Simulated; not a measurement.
# Cd4Se3S: a trial structure relaxed

Aim: relax a trial structure of Cd4Se3S and see where it ends.

Computed with an electronic-structure code (DFT PBE, scalar-relativistic, plane waves, PAW, unless a step's input says otherwise).

1 further run of the same task is left out (it didn't finish).

### Step 1. Starting point

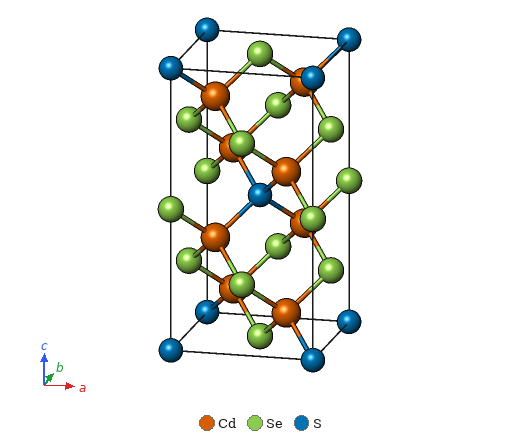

The starting structure, seen slightly off an axis (cadmium orange, selenium green, sulfur blue). Atoms on the faces are drawn again on the opposite ones. The cell drawn here is the conventional one.

Structure file:

```
Cd Se S
1.0
    -2.94517    2.94517    5.89035
     2.94517   -2.94517    5.89035
     2.94517    2.94517   -5.89035
Cd Se S
4 3 1
Direct
  0.12500 0.12500 0.50000
  0.87500 0.37500 0.00000
  0.62500 0.62500 0.50000
  0.37500 0.87500 0.00000
  0.50000 0.50000 0.00000
  0.25000 0.75000 0.50000
  0.75000 0.25000 0.50000
  0.00000 0.00000 0.00000
```

The start is an ordering of an alloy on its end members' structure types: elements ordered on the sites of the CdS type, S/Se on S (I-42m, No. 121).

### Step 2. The guess as it stands, on a coarse mesh

The input, input.yaml:

```yaml
crystal:
  lattice:
    - [-2.94517367, 2.94517367, 5.89034734]
    - [2.94517367, -2.94517367, 5.89034734]
    - [2.94517367, 2.94517367, -5.89034734]
  atoms:
    - { symbol: Cd, position: [0.125, 0.125, 0.5] }
    - { symbol: Cd, position: [0.875, 0.375, 0.0] }
    - { symbol: Cd, position: [0.625, 0.625, 0.5] }
    - { symbol: Cd, position: [0.375, 0.875, 0.0] }
    - { symbol: Se, position: [0.5, 0.5, 0.0] }
    - { symbol: Se, position: [0.25, 0.75, 0.5] }
    - { symbol: Se, position: [0.75, 0.25, 0.5] }
    - { symbol: S, position: [0.0, 0.0, 0.0] }
basis:
  ecutwfc: 420
kpoints:
  mp_grid: { grid: [4, 4, 4] }
hamiltonian:
  xc: pbe
scf:
  occupations: { method: gaussian, width: 0.1 }
  lower_state_search: "off"
output:
  forces: true
  stress: true
  eigenvalues: true
```

Run with:

```sh
$ dft run input.yaml --threads 1 --pin off --max-ram 2560MiB --backend cpu --events-out ev --progress --plain --runs-dir out
```

Standard output (excerpt; [...] marks lines left out):

```text
[...]
SCF converged after 7 iterations
Free energy (F): -50331.572557 eV
[...]
E sigma→0 (E₀):  -50331.572557 eV
Fermi energy:    8.779353 eV
[...]
--- Forces (eV/Å), atoms counted from 1 ---
  atom   1  Cd    -0.36463733    -0.36463733     0.35463144
  atom   2  Cd    -0.36463733     0.36463733    -0.35463144
  atom   3  Cd     0.36463733     0.36463733     0.35463144
  atom   4  Cd     0.36463733    -0.36463733    -0.35463144
  atom   5  Se    -0.00000000     0.00000000    -0.00000000
  atom   6  Se    -0.00000000     0.00000000     0.00000000
  atom   7  Se    -0.00000000    -0.00000000     0.00000000
  atom   8  S     -0.00000000     0.00000000     0.00000000
[...]
--- Stress (GPa, compression-positive) ---
        7.486928      -0.000000       0.000000
       -0.000000       7.486928       0.000000
        0.000000       0.000000       7.483523
  P = ⅓ Tr σ = 7.4858 GPa (74.858 kbar)
--- Band table (eV; the first three rows and the last of 13) ---
[...]
```

Wall time 16 s (1 thread of AMD EPYC 7R43 (Zen 3), shared host); peak memory 0.59 GiB.

Read-out: pressure 7.5 GPa, largest force 0.63 eV/Å, gap on this mesh 0.88 eV. A cheap, loose relaxation comes first.

(Continued in part 2 of 3.)
